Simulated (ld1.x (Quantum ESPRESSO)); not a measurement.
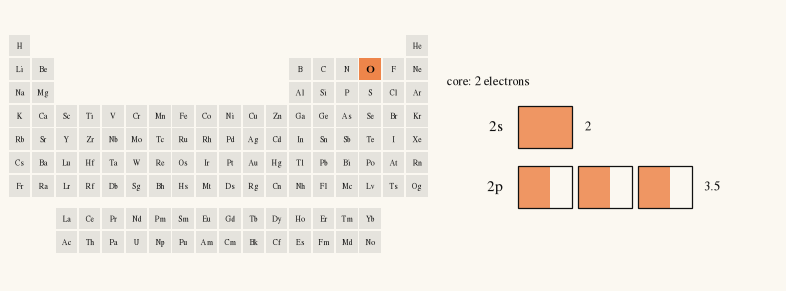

Left, the place of oxygen in the periodic table; right, the valence shells of the reference configuration: a box for each of the 2l + 1 orbitals, shaded by the share of the shell that is filled, with the electron count at the right.

# Pseudopotential generation for O

System: oxygen (O, Z = 8), core [He], reference valence 2s2 2p3.5 (an ion of charge +0.5), valence charge 6.
Method: PAW potential, LDA (PZ), scalar-relativistic, made with ld1.x (Quantum ESPRESSO) 7.5.

### The input
```
 &input
   title='O', zed=8., rel=1, dft='PZ', iswitch=3,
   config='[He] 2s2 2p3.5',
   nld=2, rlderiv=2.50, eminld=-4.0, emaxld=5.0, deld=0.02
 /
 &inputp
   pseudotype=3, lpaw=.true., tm=.true., lloc=-1, rcloc=1.00,
   nlcc=.true., new_core_ps=.true., rcore=0.66,
   which_augfun='BESSEL', rmatch_augfun=0.40,
   file_pseudopw='O.UPF', file_wfcaegen='ae.wfc', file_wfcncgen='nc.wfc', file_beta='beta', file_chi='chi', file_wfcusgen='us.wfc'
 /
4
2S  1  0   2.00   0.00  0.50  0.60  0.0
2S  1  0   0.00  -1.70  0.50  0.60  0.0
2P  2  1   3.50   0.00  2.15  2.30  0.0
2P  2  1   0.00  -0.55  2.15  2.30  0.0
 &test
   configts(1)='2s2 2p3.5'
 /
```

### Input of the test run
```
 &input
   title='O', zed=8., rel=1, dft='PZ', iswitch=2,
   config='[He] 2s2 2p3.5'
 /
 &test
   file_pseudo='O.UPF', nconf=10,
   configts(1)='2s2 2p3.5',
   configts(2)='2s2 2p4',
   configts(3)='2s2 2p3',
   configts(4)='2s2 2p2',
   configts(5)='2s2 2p1',
   configts(6)='2s0 2p6',
   configts(7)='2s1 2p4',
   configts(8)='2s2 2p4.3',
   configts(9)='2s2 2p3.5', lsdts(9)=1,
   configts(10)='2s2 2p4', lsdts(10)=1
 /
```

Launched with:
```bash
ld1.x < O.in > O.out
```

### Output
```
     Program LD1 v.7.5
     --------------------------- All-electron run ----------------------------

     O
     scalar relativistic calculation

     atomic number is  8.00
     dft =PZ   lsd =0 sic =0 latt =0  beta=0.20 tr2=1.0E-14
     Exchange-correlation= PZ
                           (   1   1   0   0   0   0   0)
     mesh =1095 r(mesh) =  99.04343 a.u. xmin = -7.00 dx = 0.01250
     1 Ry =  13.60569312 eV, c = 137.03599908

     n l     nl                  e(Ry)          e(Ha)          e(eV)
     1 0     1S 1( 2.00)       -38.1905       -19.0952      -519.6080
     2 0     2S 1( 2.00)        -2.2899        -1.1450       -31.1557
     2 1     2P 1( 3.50)        -1.2076        -0.6038       -16.4307

     final scf error:  1.5E-15 reached in  15 iterations

     Etot =    -148.581903 Ry,     -74.290952 Ha,   -2021.559778 eV

     Ekin =     148.105103 Ry,      74.052551 Ha,    2015.072579 eV
     Encl =    -349.771550 Ry,    -174.885775 Ha,   -4758.884374 eV
     Eh   =      68.208079 Ry,      34.104040 Ha,     928.018195 eV
     Exc  =     -15.123535 Ry,      -7.561768 Ha,    -205.766179 eV

     normalization and overlap integrals

     s(1S/1S) =  1.000000  <r> =   0.2007  <r2> =    0.0544  r(max) =   0.1298
     s(2S/2S) =  1.000000  <r> =   1.1197  <r2> =    1.5172  r(max) =   0.8677
     s(2P/2P) =  1.000000  <r> =   1.1780  <r2> =    1.8041  r(max) =   0.7950

     ------------------------ End of All-electron run ------------------------

     --------------------- Generating PAW atomic setup --------------------

      Generating local potential from pseudized AE potential:
      Matching radius rcloc =   1.0000

      Local pseudo, rcloc= 0.996 Estimated cut-off energy=    24.15 Ry

      Computing core charge for nlcc:

       r > 0.67 : true rho core
      Core charge pseudized with two Bessel functions
      Integrated core pseudo-charge :   0.25
      Wfc-us  2S rcutus= 0.604  Estimated cut-off energy=   111.09 Ry
      Wfc-us  2S rcutus= 0.604  Estimated cut-off energy=   111.78 Ry
      Wfc-us  2P rcutus= 2.272  Estimated cut-off energy=    16.03 Ry
      Wfc-us  2P rcutus= 2.272  Estimated cut-off energy=    29.59 Ry

     Required augmentation: BESSEL   radius:    0.400000
     Suggested rho cutoff for augmentation: 332.58 Ry

     Estimated PAW energy =  -39.695735 Ryd

     The PAW screened D coefficients
     0.63646     0.93594     0.00000     0.00000
     0.93594     1.37538     0.00000     0.00000
     0.00000     0.00000    -1.01763    -0.35135
     0.00000     0.00000    -0.35135    -0.41650

     The PAW descreened D coefficients (US)
     1.78993     2.56239     0.00000     0.00000
     2.56239     3.67259     0.00000     0.00000
     0.00000     0.00000    12.95229     3.94915
     0.00000     0.00000     3.94915    -1.76935

     ------------------- End of pseudopotential generation -------------------

     --------------------------- All-electron run ----------------------------

     O
     scalar relativistic calculation

     atomic number is  8.00
     dft = SLA  PZ   NOGX NOGC   lsd =0 sic =0 latt =0  beta=0.20 tr2=1.0E-14
     Exchange-correlation=  SLA  PZ   NOGX NOGC
                           (   1   1   0   0   0   0   0)
     mesh =1095 r(mesh) =  99.04343 a.u. xmin = -7.00 dx = 0.01250
     1 Ry =  13.60569312 eV, c = 137.03599908

     n l     nl                  e(Ry)          e(Ha)          e(eV)
     1 0     1S 1( 2.00)       -38.1905       -19.0952      -519.6080
     2 0     2S 1( 2.00)        -2.2899        -1.1450       -31.1557
     2 1     2P 1( 3.50)        -1.2076        -0.6038       -16.4307

     final scf error:  1.5E-15 reached in  15 iterations

     Etot =    -148.581903 Ry,     -74.290952 Ha,   -2021.559778 eV

     Ekin =     148.105103 Ry,      74.052551 Ha,    2015.072579 eV
     Encl =    -349.771550 Ry,    -174.885775 Ha,   -4758.884374 eV
     Eh   =      68.208079 Ry,      34.104040 Ha,     928.018195 eV
     Exc  =     -15.123535 Ry,      -7.561768 Ha,    -205.766179 eV

     normalization and overlap integrals

     s(1S/1S) =  1.000000  <r> =   0.2007  <r2> =    0.0544  r(max) =   0.1298
     s(2S/2S) =  1.000000  <r> =   1.1197  <r2> =    1.5172  r(max) =   0.8677
     s(2P/2P) =  1.000000  <r> =   1.1780  <r2> =    1.8041  r(max) =   0.7950

     ------------------------ End of All-electron run ------------------------

     Computing logarithmic derivative in   2.49510
     Computing logarithmic derivative in   2.49510
     Computing the partial wave expansion
     R is outside the sphere for l=    0 j= 0.00
     R is outside the sphere for l=    0 j= 0.00
     R is outside the sphere for l=    1 j= 0.00
     R is outside the sphere for l=    1 j= 0.00

     ---------------------- Testing the pseudopotential ----------------------

     O
     scalar relativistic calculation

     atomic number is  8.00   valence charge is  6.00
     dft = SLA  PZ   NOGX NOGC   lsd =0 sic =0 latt =0  beta=0.20 tr2=1.0E-14
     mesh =1095 r(mesh) =  99.04343 xmin = -7.00 dx = 0.01250

     n l     nl             e AE (Ry)        e PS (Ry)    De AE-PS (Ry)
     1 0     2S   1( 2.00)       -2.28990       -2.28993        0.00003
     2 1     2P   1( 3.50)       -1.20764       -1.20764        0.00000

     eps = 1.0E-14  iter =  7

     Etot =    -148.581903 Ry,     -74.290952 Ha,   -2021.559778 eV
     Etotps =   -39.695785 Ry,     -19.847892 Ha,    -540.088668 eV

     Ekin =      32.794206 Ry,      16.397103 Ha,     446.187906 eV
     Encl =     -81.466517 Ry,     -40.733258 Ha,   -1108.408426 eV
     Ehrt =      24.100060 Ry,      12.050030 Ha,     327.898016 eV
     Ecxc =     -15.123534 Ry,      -7.561767 Ha,    -205.766164 eV
     (Ecc =      -0.302802 Ry,      -0.151401 Ha,      -4.119835 eV)

     ---------------------- End of pseudopotential test ----------------------
```

### Output of the test run (extracts)
```
     ---------------------- Testing the pseudopotential ----------------------

     O
     scalar relativistic calculation

     atomic number is  8.00   valence charge is  6.00
     dft =SLA  PZ   NOGX NOGC   lsd =0 sic =0 latt =0  beta=0.20 tr2=1.0E-14
     mesh =1095 r(mesh) =  99.04343 xmin = -7.00 dx = 0.01250

     n l     nl             e AE (Ry)        e PS (Ry)    De AE-PS (Ry)
     1 0     2S   1( 2.00)       -2.28990       -2.28993        0.00003
     2 1     2P   1( 3.50)       -1.20764       -1.20764        0.00000

     eps = 1.0E-14  iter =  7

     Etot =    -148.581903 Ry,     -74.290952 Ha,   -2021.559778 eV
     Etotps =   -39.695785 Ry,     -19.847892 Ha,    -540.088668 eV

     Ekin =      32.794206 Ry,      16.397103 Ha,     446.187906 eV
     Encl =     -81.466517 Ry,     -40.733258 Ha,   -1108.408426 eV
     Ehrt =      24.100060 Ry,      12.050030 Ha,     327.898016 eV
     Ecxc =     -15.123534 Ry,      -7.561767 Ha,    -205.766164 eV
     (Ecc =      -0.302802 Ry,      -0.151401 Ha,      -4.119835 eV)

     ---------------------- End of pseudopotential test ----------------------

     ---------------------- Testing the pseudopotential ----------------------

     O
     scalar relativistic calculation

     atomic number is  8.00   valence charge is  6.00
     dft =SLA  PZ   NOGX NOGC   lsd =0 sic =0 latt =0  beta=0.20 tr2=1.0E-14
     mesh =1095 r(mesh) =  99.04343 xmin = -7.00 dx = 0.01250

     n l     nl             e AE (Ry)        e PS (Ry)    De AE-PS (Ry)
     1 0     2S   1( 2.00)       -1.74582       -1.74582        0.00000
     2 1     2P   1( 4.00)       -0.67608       -0.36080       -0.31527  !

     eps = 1.8E-29  iter =  6

     Etot =    -149.049789 Ry,     -74.524894 Ha,   -2027.925687 eV
     Etotps =   -13.384050 Ry,      -6.692025 Ha,    -182.099276 eV
     dEtot_ae =      -0.467886 Ry
     dEtot_ps =      26.311735 Ry,   Delta E=     -26.779621 Ry

     Ekin =      -4.934851 Ry,      -2.467426 Ha,     -67.142069 eV
     Encl =       0.000000 Ry,       0.000000 Ha,       0.000000 eV
     Ehrt =       0.000000 Ry,       0.000000 Ha,       0.000000 eV
     Ecxc =      -8.449199 Ry,      -4.224599 Ha,    -114.957207 eV
     (Ecc =      -0.302802 Ry,      -0.151401 Ha,      -4.119835 eV)

     ---------------------- End of pseudopotential test ----------------------

     ---------------------- Testing the pseudopotential ----------------------

     O
     scalar relativistic calculation

     atomic number is  8.00   valence charge is  6.00
     dft =SLA  PZ   NOGX NOGC   lsd =0 sic =0 latt =0  beta=0.20 tr2=1.0E-14
     mesh =1095 r(mesh) =  99.04343 xmin = -7.00 dx = 0.01250

     n l     nl             e AE (Ry)        e PS (Ry)    De AE-PS (Ry)
     1 0     2S   1( 2.00)       -2.89559       -5.29219        2.39660  !
     2 1     2P   1( 3.00)       -1.80713       -1.60664       -0.20049  !

     eps = 6.5E-17  iter = 63

     Etot =    -147.830923 Ry,     -73.915462 Ha,   -2011.342178 eV
     Etotps =   -23.853504 Ry,     -11.926752 Ha,    -324.543457 eV
     dEtot_ae =       0.750980 Ry
     dEtot_ps =      15.842281 Ry,   Delta E=     -15.091301 Ry

     Ekin =     -15.404305 Ry,      -7.702153 Ha,    -209.586251 eV
     Encl =       0.000000 Ry,       0.000000 Ha,       0.000000 eV
     Ehrt =       0.000000 Ry,       0.000000 Ha,       0.000000 eV
     Ecxc =      -8.449199 Ry,      -4.224599 Ha,    -114.957207 eV
     (Ecc =      -0.302802 Ry,      -0.151401 Ha,      -4.119835 eV)

     ---------------------- End of pseudopotential test ----------------------

     ---------------------- Testing the pseudopotential ----------------------

     O
     scalar relativistic calculation

     atomic number is  8.00   valence charge is  6.00
     dft =SLA  PZ   NOGX NOGC   lsd =0 sic =0 latt =0  beta=0.20 tr2=1.0E-14
     mesh =1095 r(mesh) =  99.04343 xmin = -7.00 dx = 0.01250

     n l     nl             e AE (Ry)        e PS (Ry)    De AE-PS (Ry)
     1 0     2S   1( 2.00)       -4.26417       -4.26417        0.00000
     2 1     2P   1( 2.00)       -3.18620       -3.18620        0.00000

     eps = 2.1E-30  iter =  3

     Etot =    -145.353407 Ry,     -72.676704 Ha,   -1977.633852 eV
     Etotps =   -23.349941 Ry,     -11.674971 Ha,    -317.692137 eV
     dEtot_ae =       3.228496 Ry
     dEtot_ps =      16.345844 Ry,   Delta E=     -13.117348 Ry

     Ekin =     -14.900743 Ry,      -7.450371 Ha,    -202.734931 eV
     Encl =       0.000000 Ry,       0.000000 Ha,       0.000000 eV
     Ehrt =       0.000000 Ry,       0.000000 Ha,       0.000000 eV
     Ecxc =      -8.449199 Ry,      -4.224599 Ha,    -114.957207 eV
     (Ecc =      -0.302802 Ry,      -0.151401 Ha,      -4.119835 eV)

     ---------------------- End of pseudopotential test ----------------------
```

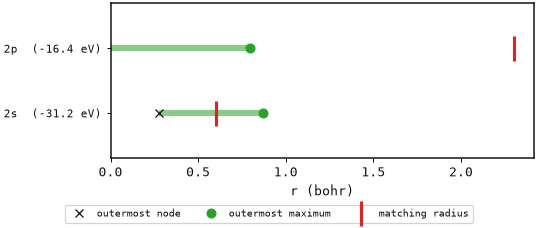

Outer shells of the all-electron reference atom: each bar runs from the outermost node (or the nucleus) to the outermost maximum of u(r); the tick is the radius chosen for the pseudo-wave. Shells without a tick have no pseudo-wave of their own. Levels, nodes and maxima are from ld1.x, scalar-relativistic.

- Radii against the shells: 2s: 0.60 bohr, between node and maximum; 2p: 2.30 bohr, outside the maximum. The p channel couldn't be tested for ghost states or cutoffs, since the overlap operator isn't positive definite there.

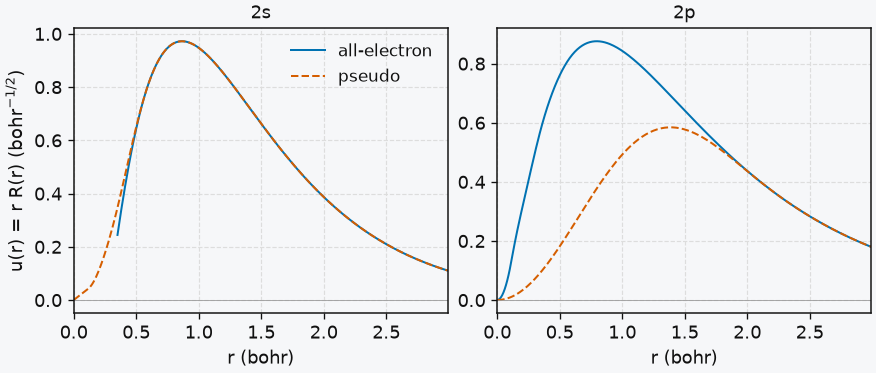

Pseudo-waves (dashed) against the all-electron radial functions (solid). The innermost oscillations of some all-electron curves aren't drawn. Reference configuration 2s2 2p3.5.

- Matching radii: 2s at 0.60 bohr; 2p at 2.30 bohr. The curves merge smoothly, so the plot gives these only roughly.
- Nodes of the pseudo-waves: 2s has no node; 2p has no node. The potential isn't sound: its overlap operator has a negative eigenvalue, -0.3.

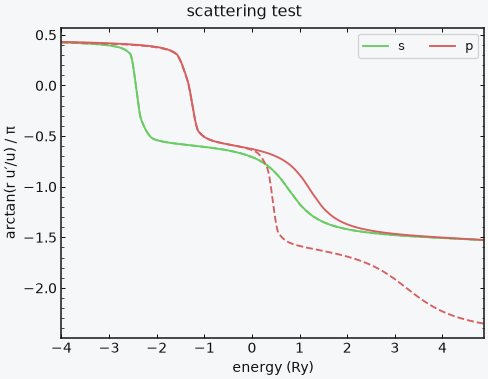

Unwrapped phase arctan(r u′/u) in units of π against energy, all-electron (solid) and pseudo (dashed); the pseudo phase is matched to the all-electron one at the reference energy. Here u = r R(r).

- Range over which the phases agree within 0.05 rad: s: over the whole range drawn; p: up to about 0.0 Ry.
- Poles, where the radial function vanishes at the test radius: s: all-electron at -2.2 and 3.7 Ry, pseudo at -2.2 and 3.7 Ry; p: all-electron at -1.0 and 3.9 Ry, pseudo at -1.0 and 0.6 Ry.
- First channel to depart above its reference energy: the p channel: its phase error passes 0.05 rad 1.2 Ry above its reference energy, while s stays within 0.05 rad to the top of the range.

### Key numbers

- outcome: generated, but the overlap operator is not positive, so unusable
- configuration tests: test run stopped at test 4 of 9 (negative rho), 3 before it not solved
- lowest eigenvalue of the overlap operator S in a Bessel basis (separate test): -0.3 (p channel); it is negative, so in a basis up to 400 Ry S is not positive definite
- range over which the phases arctan(r u′/u) at the test radius agree within 0.05 rad (a looser test near the poles than one of phase shifts): s: over the whole range computed; p: up to about 0.0 Ry
- hardware: 1 CPU thread, shared host
- wall time: 1.6 s

### Notes

The scattering phases part by more than π/2 and stay apart in p from about 0.6 Ry: a level there is either far displaced or one that only the pseudo-atom has. The p channel couldn't be tested for ghost states or cutoffs, since the overlap operator isn't positive definite there.
